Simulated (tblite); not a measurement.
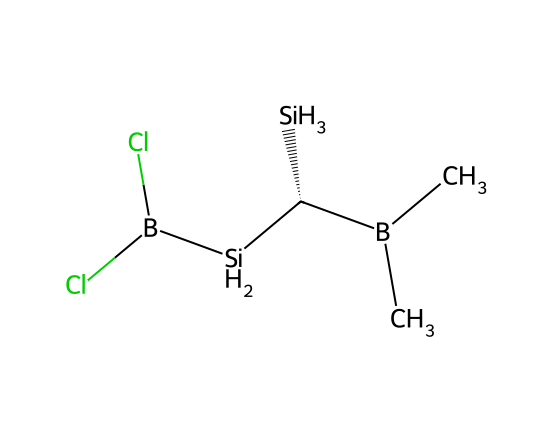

Simulated data, not a measurement (program: tblite).

Skeletal drawing of a molecule.

Write the SMILES.

CB(C)[C@@H]([SiH3])[SiH2]B(Cl)Cl

Give the formula, hydrogens included.

C3H12B2Cl2Si2.

An optimisation with GFN2-xTB gave a structure of which point group?

C1.

The GFN2-xTB harmonic vibrations run behind this (21 atoms in its input) took 2.3 s of wall time on one thread of Arm Neoverse N1, with a peak memory of 0.18 GiB. The host was shared with other jobs.
